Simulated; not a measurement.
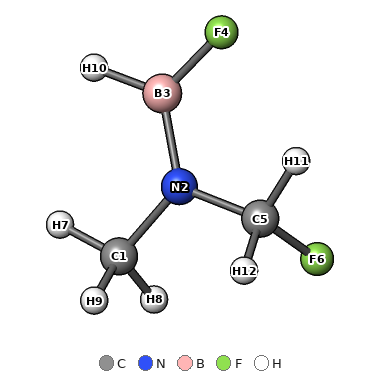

The system is C2H6BF2N, SMILES CN(BF)CF; the picture shows the reference structure. 
- The first coordinate is: dihedral C1–N2–C5–F6; the second: dihedral C1–N2–B3–F4.
- Nothing is relaxed (all other coordinates rigid).
- The scan uses a 10 × 10 grid.
- Points are written as (first, second).
- Energies are in kcal/mol, from the lowest grid point.
- Energies and slopes of some neighbouring points disagree (a jump in structure or state, or too coarse a mesh).
- The calculation used RKS PBE0-D4/def2-SVP.

Its coordinates:

```xyz
12

C    -0.2442   -0.8188    1.0775
N     0.1748    0.0223   -0.0236
B     1.4338    0.6447   -0.0543
F     1.7522    1.4367   -1.0801
C    -0.8027    0.2492   -1.0308
F    -1.8431    1.0062   -0.5471
H     0.5692   -0.9053    1.8090
H    -1.1256   -0.3942    1.5830
H    -0.5055   -1.8318    0.7253
H     2.2411    0.4619    0.8245
H    -0.3400    0.7824   -1.8733
H    -1.2330   -0.7085   -1.3760
```

Range: dihedral C1–N2–C5–F6 from −180 to 144°; dihedral C1–N2–B3–F4 from −180 to 144°.

Question: What will the energy surface look like?

Answer: The lowest grid point is at (72°, 0°). Some other grid points that lie below all their computed neighbours, which need not make them true minima: (−72°, 0°) (0.30 kcal/mol higher); (72°, −180°) (0.6 kcal/mol higher); (−72°, −180°) (0.9 kcal/mol higher). The highest grid point, (0°, −72°), lies 33.1 kcal/mol above the lowest.

| dihedral C1–N2–B3–F4 ↓, dihedral C1–N2–C5–F6 → | −180 | −144 | −108 | −72 | −36 | 0 | 36 | 72 | 108 | 144 |
| --- | --- | --- | --- | --- | --- | --- | --- | --- | --- | --- |
| 144 | 15.4 | 15.8 | 12.4 | 8.9 | 11.7 | 16.6 | 12.6 | 8.4 | 10.6 | 13.2 |
| 108 | 28.6 | 28.9 | 26.4 | 23.9 | 27.9 | 33.0 | 28.2 | 23.3 | 25.4 | 28.0 |
| 72 | 27.6 | 26.3 | 23.7 | 23.1 | 28.8 | 31.3 | 24.8 | 22.5 | 26.1 | 28.2 |
| 36 | 12.9 | 11.3 | 8.6 | 7.6 | 12.5 | 14.9 | 8.9 | 7.1 | 11.1 | 13.4 |
| 0 | 6.5 | 5.6 | 3.0 | 0.3 | 3.9 | 8.0 | 3.4 | 0.0 | 3.1 | 5.9 |
| −36 | 14.4 | 14.5 | 12.2 | 8.4 | 10.9 | 16.8 | 13.4 | 8.3 | 10.1 | 13.2 |
| −72 | 29.0 | 29.0 | 26.8 | 23.8 | 27.0 | 33.1 | 29.1 | 23.5 | 25.2 | 28.3 |
| −108 | 27.5 | 26.3 | 23.9 | 22.8 | 28.0 | 31.5 | 25.7 | 22.5 | 26.0 | 28.5 |
| −144 | 14.3 | 11.5 | 9.2 | 7.6 | 11.8 | 14.8 | 9.7 | 7.4 | 11.5 | 15.5 |
| −180 | 10.9 | 7.1 | 3.5 | 0.9 | 3.9 | 7.4 | 3.3 | 0.6 | 3.6 | 7.6 |

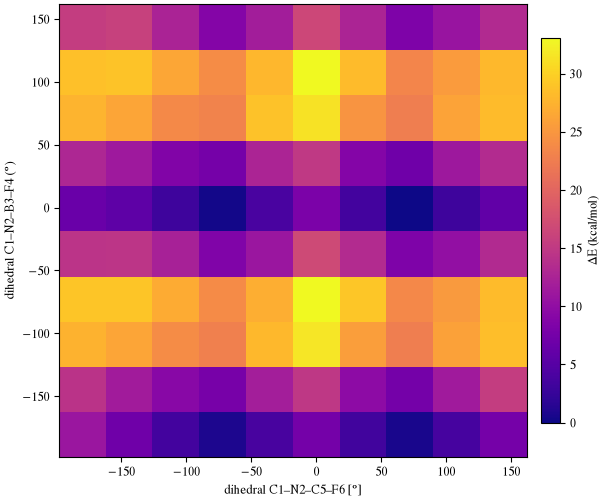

Drawn: one coloured cell a grid point.

Each point was launched as `dft run input.yaml --threads 1 --pin off --max-ram 2560MiB --backend cpu --events-out ev --progress --plain --runs-dir out`. The whole map (100 points run) took 11 min on 1 thread of Arm Neoverse V1, on a shared host.
